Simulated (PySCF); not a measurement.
# Frequency calculation of SnH4

- system: SnH4
- method: RKS PBE0-D4/def2-TZVP, density fitting (PySCF 2.14.0)

The geometry comes from this level: PBE0-D4/def2-TZVP.

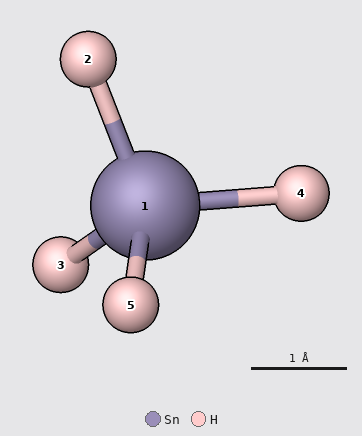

*The structure (ball-and-stick view, seen at a tilt; atoms are numbered from 1 in the order of the input). Sticks mark near contacts.*

Bond lengths as drawn: H–Sn 1.70 Å.

**Input**
```python
import json, numpy as np
from pyscf import gto, scf, dft, mp, cc
EV, BOHR = 27.211386245988, 0.529177210903
mol = gto.M(atom="""
Sn -0.852367 0.621969 -0.730352
H -0.329071 1.530441 0.612844
H 0.500238 0.106869 -1.629604
H -1.727310 -0.737292 -0.190998
H -1.853255 1.587834 -1.713616
""", basis="def2-tzvp", ecp={"Sn": "def2-svp"}, charge=0, spin=0, max_memory=8670, verbose=0)
def mean_field(mol, dm=None):
    mf = dft.RKS(mol, xc="pbe0").density_fit()
    mf.conv_tol = 1e-9; mf.grids.level = 4
    mf.kernel(dm0=dm)
    if not mf.converged: mf = mf.newton().run(mf.mo_coeff, mf.mo_occ)
    assert mf.converged
    return mf
def d4(mol):
    from pyscf.dispersion.dftd4 import DFTD4Dispersion
    real = gto.M(atom=[(mol.atom_pure_symbol(i), mol.atom_coord(i)) for i in range(5)], unit='B', charge=mol.charge, spin=None, basis='def2-svp', verbose=0)
    r = DFTD4Dispersion(real, xc="pbe0", atm=True).get_dispersion(grad=True); return r["energy"], r["gradient"]
def energy_and_gradient(mol, dm=None):
    mf = mean_field(mol, dm); e, g = d4(mol)
    return mf, (mf.e_tot + e) * EV, (mf.nuc_grad_method().kernel()[:5] + g) * EV / BOHR
out = {}
from pyscf.hessian import thermo
mf = mean_field(mol); n = mol.natm; h = mf.Hessian().kernel(); x0 = mol.atom_coords()
for i in range(n):
    for a in range(3):
        g = []
        for s in (1, -1):
            x = x0.copy(); x[i, a] += s * 0.005; g.append(d4(mol.set_geom_(x, unit='B', inplace=False))[1])
        h[i, :, a, :] += (g[0] - g[1]) / 0.01
for i in range(n): h[i, i] -= h[i].sum(0)  # translational sum rule: the analytic Hessian lacks the grid's response
w = thermo.harmonic_analysis(mol, h, imaginary_freq=False)['freq_wavenumber']; r = w[w > 0] * 1.239842e-4; T = [298.15, 498.15, 698.15, 898.15]
print("Vibrations: " + " ".join(f"{a:.2f}" for a in w) + f" cm⁻¹, zero-point energy {r.sum() / 2:.6f} eV")
A = [r.sum() / 2 + 8.617333e-5 * t * np.log(1 - np.exp(-r / 8.617333e-5 / t)).sum() for t in T]
out.update(energy=(mf.e_tot + d4(mol)[0]) * EV, converged=True, hessian=(h.transpose(0, 2, 1, 3).reshape(3 * n, -1) * EV / BOHR**2).round(5).tolist(), temperatures=T, free_energy=A)
out['s2'] = mf.spin_square()[0]; out['nelec'] = mol.nelec
print(f"Total energy {out['energy']:.6f} eV, <S^2> {out['s2']:.4f}")
json.dump(out, open("out.json", "w"), default=float)
```

Machine: 4 threads of Intel Xeon @ 2.50GHz, 180 GiB of memory available, shared host.

Run as:
```bash
OMP_NUM_THREADS=4 python run.py
```

**The program's output**
```
Vibrations: 685.81 685.89 686.13 755.37 755.38 1958.58 1959.53 1959.91 1961.96 cm⁻¹, zero-point energy 0.707241 eV
Total energy -5895.790454 eV, <S^2> 0.0000
```

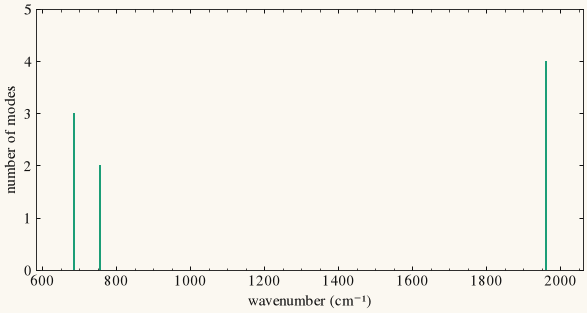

*Harmonic vibrational wavenumbers from the force constants; neighbouring modes closer than 6 cm⁻¹ are counted in one stick.*

9 modes from 686 to 1962 cm⁻¹, none imaginary.

**Summary**

- outcome: converged
- total energy: −5895.7905 eV
- wall time: 37 s (CPU time 1.9 min)
- peak memory: 1 GiB
